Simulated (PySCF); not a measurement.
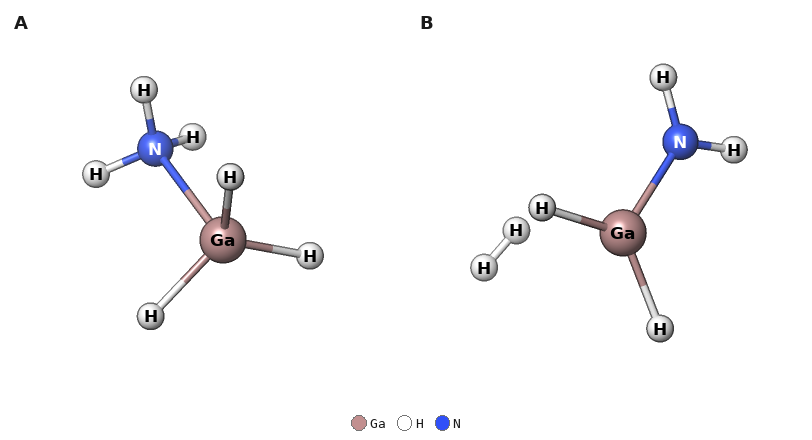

2 stationary structures of one formula. Geometries: PBE0-D4/def2-TZVP. Electronic energies: CCSD(T)/CBS (MP2 limit from def2-TZVPP and def2-QZVPP plus CCSD(T) − MP2) (PySCF 2.14.0), without zero-point energy. No frequency run is at hand to confirm each as a minimum. Each is one conformer, not always the lowest.

**Rank them by energy, lowest first.**

A is lowest (C3v); B lies 13.3 kcal/mol above it (Cs).
